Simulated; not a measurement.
The system is honeycomb CdO monolayer.

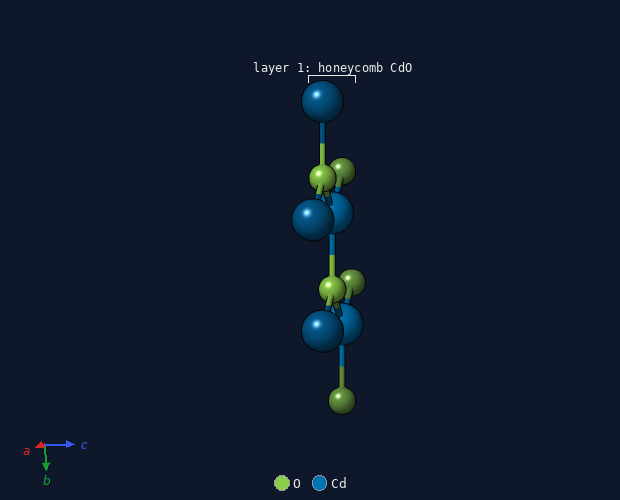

The structure (oxygen green, cadmium blue). 1×2×1 cells are drawn. Some periodic images of atoms are drawn too.

The cell holds 2 atoms: 1 O and 1 Cd. Its edges and angles: a = 3.658 Å, b = 3.658 Å, c = 18.000 Å, α = 90.0°, β = 90.0°, γ = 120.0°. Vacuum lies along c.

```xyz
2
Lattice="3.6579 0.0000 0.0000 -1.8290 3.1679 0.0000 0.0000 0.0000 18.0000" Properties=species:S:1:pos:R:3
O     1.8290    1.0560    9.0000
Cd    0.0000    2.1119    9.0000
```

Method: plane-wave DFT, PBE-D3(BJ), built-in PAW. Run with cutoff 420 eV, 18×18×1 k-mesh, smearing width 0.02585 eV, 1 layers, stack honeycomb CdO monolayer. Semilocal functionals give gaps that are too small, and excitons are not included. Spin-orbit coupling is left out, which matters for the bands of elements this heavy.

**Question.** Give the electronic bands at this level of theory.

The 26 valence electrons fill 13 bands exactly, which allows a gap. The path shows a direct gap of 0.81 eV (valence top at Γ, conduction bottom at Γ).

Electronic bands along the path, in eV, zero at the Fermi level of the run, which the smearing sets inside the gap:

```
point  band 10  band 11  band 12  band 13  band 14  band 15  band 16  band 17
    Γ    -6.84    -2.20    -0.42    -0.42     0.39     3.65     4.42     5.26
    M    -6.56    -3.89    -2.00    -1.10     4.53     5.22     5.97     7.60
    K    -6.20    -3.66    -3.27    -0.97     5.44     5.70     7.13     7.87
    Γ    -6.84    -2.20    -0.42    -0.42     0.39     3.65     4.42     5.26
```

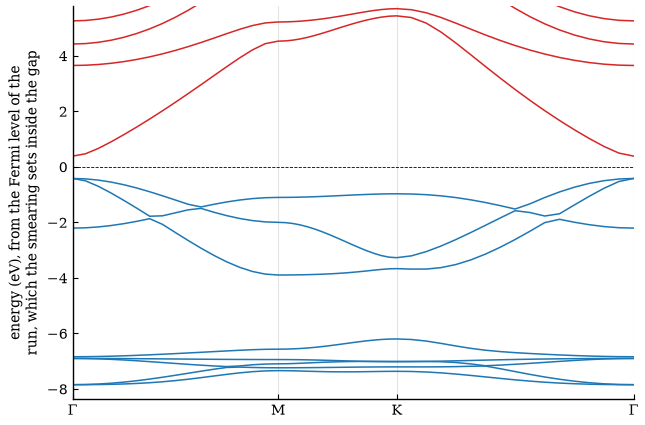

Electronic bands along the path; lines of filled and empty bands in two colours.

Wall times in the study that this comes from, which may hold more runs than are used here (PBE-D3(BJ), CdO, 2 atoms, cutoff 420 eV), all on 2 threads of Arm Neoverse V1, shared host:

| run | k-mesh | runs | wall time |
| --- | --- | --- | --- |
| cell relaxation | 12×12×1 | 1 | 19 s |
| SCF, bands and DOS | 18×18×1 | 1 | 10 s |
| SCF and bands | 18×18×1 | 2 | 11 s each |

[Logs are printed without paths, hosts, clocks, repeated set-up lines and the standing remarks that a program may print on its own settings, such as how far it seeks lower states.]

[Hosts, paths, dates, database ids (printed as entryN), source tags and the programs' standing remarks are cut or masked in the printed files.]

[Maps of the electrostatic potential energy from the program leave out the sawtooth potential of an applied field or a dipole correction, so their vacuum need not be flat; planar profiles and work functions include it.]
